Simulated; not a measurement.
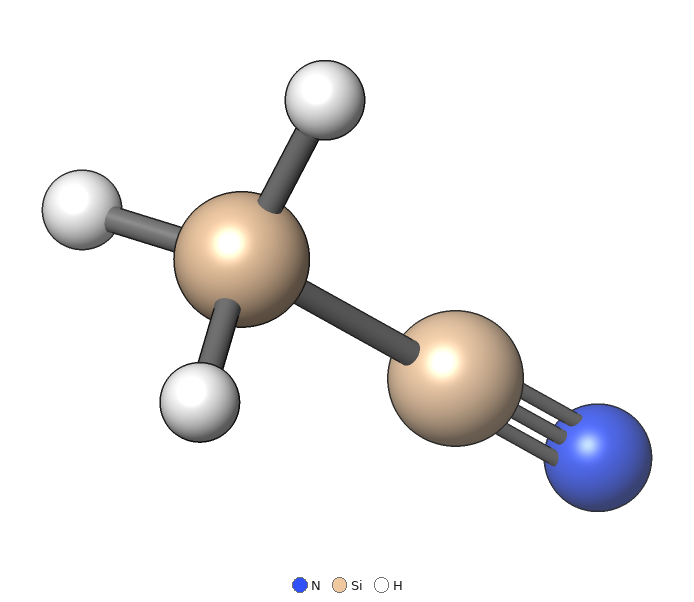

Computed geometry: PBE0-D4/def2-TZVP optimisation. No frequency run is at hand to confirm it as a minimum. Level of theory: RKS PBE0-D4/def2-TZVPP.

Give the HOMO–LUMO gap at this level.

5.26 eV.

Give the HOMO energy (Kohn–Sham orbital) at this level.

−7.38 eV.

Cost: the PBE0-D4/def2-TZVPP run behind this (6 atoms in its input) needed 1.6 s (wall time) on 2 threads of Arm Neoverse V1. The host was shared, and the program was a development build.
